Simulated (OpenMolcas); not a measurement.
**Single-point calculation of CH$_{5}$FOSn**

CH$_{5}$FOSn, computed with CASSCF/def2-SVP (OpenMolcas 26.06).

A bond length was changed on purpose from its optimised value.

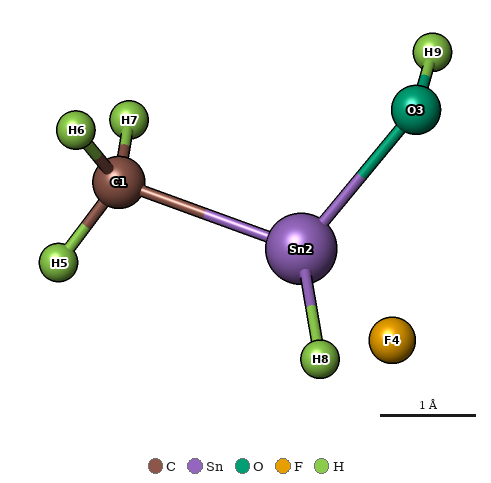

The input geometry (ball-and-stick view, seen at a tilt; atoms are numbered from 1 in the order of the input). Sticks mark near contacts. Bond lengths as drawn: C–H 1.09 Å, C–Sn 2.12 Å, H–O 0.96 Å, H–Sn 1.70 Å and O–Sn 1.95 Å.

## Input file
```
* CH5FOSn CASSCF

&GATEWAY
 BasLib = $CurrDir
 Coord = geom.xyz
 Basis = def2-SVP
 Group = NoSym

&SEWARD

&RASSCF
 FileOrb = $CurrDir/step1.ScfOrb
 Spin = 1
 Nactel = 2 0 0
 Inactive = 24
 Ras2 = 2
 OrbListing = Nothing
 OrbAppear = Compact
```

## File geom.xyz
```
9

C     -0.245395     1.572492     0.338083
Sn    -0.168595    -0.505808     0.748283
O      1.630005    -1.094808     1.235683
F     -0.613200    -1.596000    -1.464600
H     -1.259095     1.854992     0.054883
H      0.059005     2.136992     1.219183
H      0.432405     1.790692    -0.486917
H     -1.206095    -1.225408     1.882483
H      2.280305    -0.966808     0.541283
```

Hardware: 1 thread of Intel Xeon (Granite Rapids), 64 GiB of memory available, shared host.

Launched with:
```bash
export MOLCAS_MEM=1860
pymolcas step2.inp > step2.log
```

## What the program printed
```
--- Start Module: gateway ---

                                              &GATEWAY

                       available to each process: 1.9 GB of memory, 1 thread

 Basis Set     1 Label: C.DEF2-SVP
 Basis set is read from library:.
 basistype.tbl is not found

 Basis Set     2 Label: SN.DEF2-SVP
 Basis set is read from library:.
 basistype.tbl is not found

 Basis Set     3 Label: O.DEF2-SVP
 Basis set is read from library:.
 basistype.tbl is not found

 Basis Set     4 Label: F.DEF2-SVP
 Basis set is read from library:.
 basistype.tbl is not found

 Basis Set     5 Label: H.DEF2-SVP
 Basis set is read from library:.
 basistype.tbl is not found

++    Symmetry information:
      ---------------------

                    Character Table for C1

                             E
                    a        1  x, y, xy, Rz, z, xz, Ry, yz, Rx, I
--

++    Basis set information:
      ----------------------

      Basis set label: C.DEF2-SVP.........

      Electronic valence basis set:
      ------------------
      Associated Effective Charge   6.000000 au
      Associated Actual Charge      6.000000 au
      Nuclear Model: Point charge

      Shell  nPrim  nBasis  Cartesian Spherical Contaminant
         s       7       3        X
         p       4       2        X
         d       1       1                 X

      Basis set label: SN.DEF2-SVP....ECP.....

      Electronic valence basis set:
      ------------------
      Associated Effective Charge  22.000000 au
      Associated Actual Charge     50.000000 au
      Nuclear Model: Point charge

      Shell  nPrim  nBasis  Cartesian Spherical Contaminant
         s      10       4        X
         p       7       4        X
         d       6       2                 X

      Pseudo Potential specification:
      =======================================

      Number of Core Electrons:  28

      Potential  nTerms
           H       2
         s-H       4
         p-H       6
         d-H       6

      Effective Core Potential specification:
      =======================================

      Basis set label: O.DEF2-SVP.........

      Electronic valence basis set:
      ------------------
      Associated Effective Charge   8.000000 au
      Associated Actual Charge      8.000000 au
      Nuclear Model: Point charge

      Shell  nPrim  nBasis  Cartesian Spherical Contaminant
         s       7       3        X
         p       4       2        X
         d       1       1                 X

      Basis set label: F.DEF2-SVP.........

      Electronic valence basis set:
      ------------------
      Associated Effective Charge   9.000000 au
      Associated Actual Charge      9.000000 au
      Nuclear Model: Point charge

      Shell  nPrim  nBasis  Cartesian Spherical Contaminant
         s       7       3        X
         p       4       2        X
         d       1       1                 X

      Basis set label: H.DEF2-SVP.........

      Electronic valence basis set:
      ------------------
      Associated Effective Charge   1.000000 au
      Associated Actual Charge      1.000000 au
      Nuclear Model: Point charge

      Shell  nPrim  nBasis  Cartesian Spherical Contaminant
         s       4       2        X
         p       1       1        X
--

++    Molecular structure info:
      -------------------------

                    ************************************************
                    **** Cartesian Coordinates / bohr, angstrom ****
                    ************************************************

     Center  Label                x              y              z                     x              y              z
        1      C1              -0.463729       2.971579       0.638884             -0.245395       1.572492       0.338083
        2      SN2             -0.318598      -0.955839       1.414050             -0.168595      -0.505808       0.748283
        3      O3               3.080263      -2.068887       2.335102              1.630005      -1.094808       1.235683
        4      F4              -1.158780      -3.016003      -2.767693             -0.613200      -1.596000      -1.464600
        5      H5              -2.379345       3.505427       0.103714             -1.259095       1.854992       0.054883
        6      H6               0.111503       4.038330       2.303922              0.059005       2.136992       1.219183
        7      H7               0.817127       3.383917      -0.920140              0.432405       1.790692      -0.486917
        8      H8              -2.279189      -2.315686       3.557377             -1.206095      -1.225408       1.882483
        9      H9               4.309152      -1.827002       1.022877              2.280305      -0.966808       0.541283

                    ***************************************
                    *    InterNuclear Distances / bohr    *
                    ***************************************

               1 C1            2 SN2           3 O3            4 F4            5 H5            6 H6
    1 C1       0.000000
    2 SN2      4.005815        0.000000
    3 O3       6.390879        3.693166        0.000000
    4 F4       6.923800        4.736787        6.701122        0.000000
    5 H5       2.059365        5.085916        8.115380        7.229371        0.000000
    6 H6       2.059417        5.091029        6.790626        8.780575        3.365891        0.000000
    7 H7       2.059411        5.056856        6.741770        6.948139        3.358641        3.364630
    8 H8       6.306240        3.207328        5.502599        6.461600        6.769281        6.903627
    9 H9       6.778955        4.725253        1.814005        6.758729        8.603235        7.325534

               7 H7            8 H8            9 H9
    7 H7       0.000000
    8 H8       7.881675        0.000000
    9 H9       6.566828        7.075927        0.000000

                    *******************************************
                    *    InterNuclear Distances / angstrom    *
                    *******************************************

               1 C1            2 SN2           3 O3            4 F4            5 H5            6 H6
    1 C1       0.000000
    2 SN2      2.119786        0.000000
    3 O3       3.381908        1.954339        0.000000
    4 F4       3.663917        2.506600        3.546081        0.000000
    5 H5       1.089769        2.691351        4.294474        3.825618        0.000000
    6 H6       1.089797        2.694056        3.593445        4.646480        1.781153        0.000000
    7 H7       1.089793        2.675973        3.567591        3.676797        1.777317        1.780485
    8 H8       3.337119        1.697245        2.911850        3.419331        3.582149        3.653242
    9 H9       3.587268        2.500496        0.959930        3.576565        4.552636        3.876506

               7 H7            8 H8            9 H9
    7 H7       0.000000
    8 H8       4.170803        0.000000
    9 H9       3.475016        3.744419        0.000000

                    **************************************
                    *    Valence Bond Angles / degree    *
                    **************************************
                          Atom centers                 Phi
                      5 H5       1 C1       6 H6       109.61
                      5 H5       1 C1       7 H7       109.26
                      6 H6       1 C1       7 H7       109.55
--

            Nuclear Potential Energy            200.91415849 au

--- Stop Module: gateway /rc=_RC_ALL_IS_WELL_ ---

--- Start Module: seward ---

                                              &SEWARD

                       available to each process: 1.9 GB of memory, 1 thread

               SEWARD will generate:
                  Multipole Moment integrals up to order  2
                  Kinetic Energy integrals
                  Nuclear Attraction integrals (point charge)
                  One-Electron Hamiltonian integrals modified with ECP contributions
                  Velocity integrals
                  Pseudo Potential integrals
                  Orbital angular momentum around ( -0.0926  -0.9451   0.9777 )
                  Velocity quadrupole around ( -0.0926  -0.9451   0.9777 )
                  Two-Electron Repulsion integrals

                   Integrals are discarded if absolute value <: 1.00E-14
                   Integral cutoff threshold is set to       <: 1.00E-16

            Nuclear Potential Energy            200.91415849 au

      Basis set specifications :
      Symmetry species         a
      Basis functions           93

--- Stop Module: seward /rc=_RC_ALL_IS_WELL_ ---
--- Module seward spent 1 second ---

--- Start Module: rasscf ---

                                              &RASSCF

                       available to each process: 1.9 GB of memory, 1 thread

      Header of the ONEINT file:
      --------------------------

      OrdInt status: non-squared

      Cartesian coordinates in angstrom:
      -----------------------------------------------------
      No.  Label        X            Y            Z
      -----------------------------------------------------
       1   C1        -0.24539500   1.57249200   0.33808300
       2   SN2       -0.16859500  -0.50580800   0.74828300
       3   O3         1.63000500  -1.09480800   1.23568300
       4   F4        -0.61320000  -1.59600000  -1.46460000
       5   H5        -1.25909500   1.85499200   0.05488300
       6   H6         0.05900500   2.13699200   1.21918300
       7   H7         0.43240500   1.79069200  -0.48691700
       8   H8        -1.20609500  -1.22540800   1.88248300
       9   H9         2.28030500  -0.96680800   0.54128300
      -----------------------------------------------------
      Nuclear repulsion energy =  200.91415849

++    Wave function specifications:
      -----------------------------

      Number of closed shell electrons          48
      Number of electrons in active shells       2
      Max number of holes in RAS1 space          0
      Max nr of electrons in RAS3 space          0
      Number of inactive orbitals               24
      Number of active orbitals                  2
      Number of secondary orbitals              67
      Spin quantum number                      0.0
      State symmetry                             1
--

++    Orbital specifications:
      -----------------------

      Symmetry species                           1
                                                 a
      Frozen orbitals                            0
      Inactive orbitals                         24
      Active orbitals                            2
      RAS1 orbitals                              0
      RAS2 orbitals                              2
      RAS3 orbitals                              0
      Secondary orbitals                        67
      Deleted orbitals                           0
      Number of basis functions                 93
--

++    CI expansion specifications:
      ----------------------------

      Number of CSFs                             3
      Number of spin combinations                3
      Number of determinants                     4
      Number of root(s) required                 1
      Root chosen for geometry opt.              1
      CI root used                               1

      highest root included in the CI            1
      max. size of the explicit Hamiltonian      3
--

++    Optimization specifications:
      ----------------------------

      RASSCF algorithm: Conventional
      Maximum number of macro iterations       200
      Maximum number of SX iterations          100
      Threshold for RASSCF energy            1.000E-08
      Threshold for max MO rotation          1.000E-01
      Threshold for max BLB element          1.000E-04
      Level shift parameter                  5.000E-01
      Make Quasi-Newton update
--

      The MO-coefficients are taken from the file:
      step1.ScfOrb
      Title: SCF orbitals

      Total molecular charge    0.00

      ************************************************************************************************************************
      *                                            Wave function control section                                             *
      ************************************************************************************************************************

                                         RASSCF iterations: Energy and convergence statistics
                                         ----------------------------------------------------

          iter iter root      energy       change     param      element    value   shift minimum  type update hh:mm:ss
 Nr of preliminary CI iterations:   1
        1   1    9    1  -428.21742275    0.00E+00  -2.99E-01*  24  26 1  6.56E-03*  0.00   0.00    SX    NO    0:00:00
        2   1   32    1  -428.22911450   -1.17E-02* -1.43E-01*  25  65 1  2.64E-02*  0.00   0.00    SX    NO    0:00:00
        3   1   18    1  -428.23744732   -8.33E-03* -9.94E-02   25  65 1  2.12E-02*  0.00   0.00    SX    NO    0:00:00
        4   1   12    1  -428.24115235   -3.71E-03*  4.97E-02   25  65 1  1.19E-02*  0.00   0.00    SX    NO    0:00:00
        5   1   11    1  -428.24200853   -8.56E-04*  5.57E-02   22  59 1  5.45E-03*  0.00   1.63    QN   YES    0:00:00
        6   1   11    1  -428.24235900   -3.50E-04*  7.50E-03   23  60 1  6.77E-03*  0.00   0.81    QN   YES    0:00:00
        7   1   10    1  -428.24238723   -2.82E-05* -5.07E-03   22  59 1  4.94E-03*  0.00   0.59    SX   YES    0:00:00
        8   1   10    1  -428.24241311   -2.59E-05* -4.75E-03   23  60 1  2.88E-03*  0.00   0.76    QN   YES    0:00:00
        9   1   10    1  -428.24242739   -1.43E-05* -6.96E-03   22  26 1  5.42E-04*  0.00   2.50    LS   YES    0:00:00
       10   1   10    1  -428.24242980   -2.41E-06* -3.22E-03   13  58 1 -2.51E-03*  0.00   0.61    QN   YES    0:00:00
       11   1   10    1  -428.24244025   -1.04E-05* -7.57E-03   13  58 1 -5.30E-04*  0.00   1.33    QN   YES    0:00:00
       12   1    9    1  -428.24244654   -6.30E-06* -5.80E-03   22  26 1  2.10E-04*  0.00   1.34    QN   YES    0:00:00
       13   1    8    1  -428.24244864   -2.10E-06*  1.03E-03   25  65 1 -1.88E-04*  0.00   1.13    QN   YES    0:00:00
       14   1    8    1  -428.24244886   -2.19E-07*  6.96E-04   25  65 1 -1.04E-04*  0.00   1.55    QN   YES    0:00:00
       15   1    7    1  -428.24244889   -3.25E-08*  5.00E-04   22  59 1 -7.65E-05   0.00   0.63    QN   YES    0:00:00
       16   1    6    1  -428.24244892   -2.73E-08* -9.51E-05   22  59 1 -1.17E-05   0.00   1.14    QN   YES    0:00:00
       17   1    6    1  -428.24244892   -3.04E-09   8.02E-05   22  59 1 -1.53E-05   0.00   1.38    QN   YES    0:00:00
      Convergence after 17 iterations
       18   1    6    1  -428.24244892   -1.20E-09   8.02E-05   13  26 1 -5.22E-06   0.00   1.38    QN   YES    0:00:00

      ************************************************************************************************************************
                                                      Wave function printout:
                       occupation of active orbitals, and spin coupling of open shells (u,d: Spin up or down)
      ************************************************************************************************************************

      Note: transformation to natural orbitals
      has been made, which may change the order of the CSFs.

      printout of CI-coefficients larger than  0.05 for root  1
      energy=    -428.242449
      conf/sym  11     Coeff  Weight
             1  20   0.98606 0.97231
             3  02  -0.16641 0.02769

      Natural orbitals and occupation numbers for root  1
      sym 1:   1.944613   0.055387

      ************************************************************************************************************************
      *                                                    Final results                                                     *
      ************************************************************************************************************************

++    Final optimization conditions:
      ------------------------------

      Average CI energy                            -428.24244892
      RASSCF energy for state  1                   -428.24244892
      Super-CI energy                                -0.00000000
      RASSCF energy change                           -0.00000000
      Max change in MO coefficients              -9.284E-05
      Max non-diagonal density matrix element     8.018E-05
      Maximum BLB matrix element                 -5.217E-06
      (orbital pair  13,  26 in symmetry   1)
      Norm of electronic gradient            2.296E-05
--

      Final state energy(ies):
      ------------------------

::    RASSCF root number  1 Total energy:   -428.24244892
      Von Neumann Entropy (Root   1) =  0.18269

      Mulliken population analysis for root number:  1
      -----------------------------------------------

++    Molecular charges:
      ------------------

      Mulliken charges per centre
      ---------------------------

                C1      SN2     O3      F4      H5      H6      H7      H8      H9
      Total    6.3888 20.8002  8.6529  9.5289  0.9074  0.9122  0.9049  1.1234  0.7812

      N-E     -0.3888  1.1998 -0.6529 -0.5289  0.0926  0.0878  0.0951 -0.1234  0.2188

      Total electronic charge=   50.000000

      Total            charge=   -0.000000
--

      Expectation values of various properties for root number:  1
      -----------------------------------------------------------

++    Molecular properties:
      ---------------------

      Charge (e):
                      =   -0.0000
      Dipole Moment (debye):
      Origin of the operator (angstrom)=   -0.0490   -0.5001    0.5174
                   X=  4.1772E-02               Y=  4.0435E+00               Z=  2.5639E+00           Total=  4.7880E+00
      Quadrupole Moment (debye*angstrom):
      Origin of the operator (angstrom)=   -0.0490   -0.5001    0.5174
                  XX= -4.1083E+01              XY= -2.3038E-01              XZ= -6.4471E+00              YY= -4.3631E+01
                  YZ= -3.2460E+00              ZZ= -5.1399E+01
      In traceless form (debye*angstrom)
                  XX=  6.4317E+00              XY= -3.4557E-01              XZ= -9.6707E+00              YY=  2.6105E+00
                  YZ= -4.8690E+00              ZZ= -9.0422E+00
--

      Average orbitals are written to the RASORB file
      Natural orbitals for root   1 are written to the RASORB.1 file
      Spin density orbitals for root   1 are written to the SPDORB.1 file

--- Stop Module: rasscf /rc=_RC_ALL_IS_WELL_ ---
--- Module rasscf spent 6 seconds ---

.##################.
.# Happy landing! #.
.##################.

    Timing: Wall=8.44 User=6.42 System=1.88
```

## Summary

- outcome: converged
- total energy: −428.242449 hartree
- CASSCF energy: −428.242449 hartree
- basis functions: 93
- wall time: 8.7 s
- peak memory: 0.51 GiB
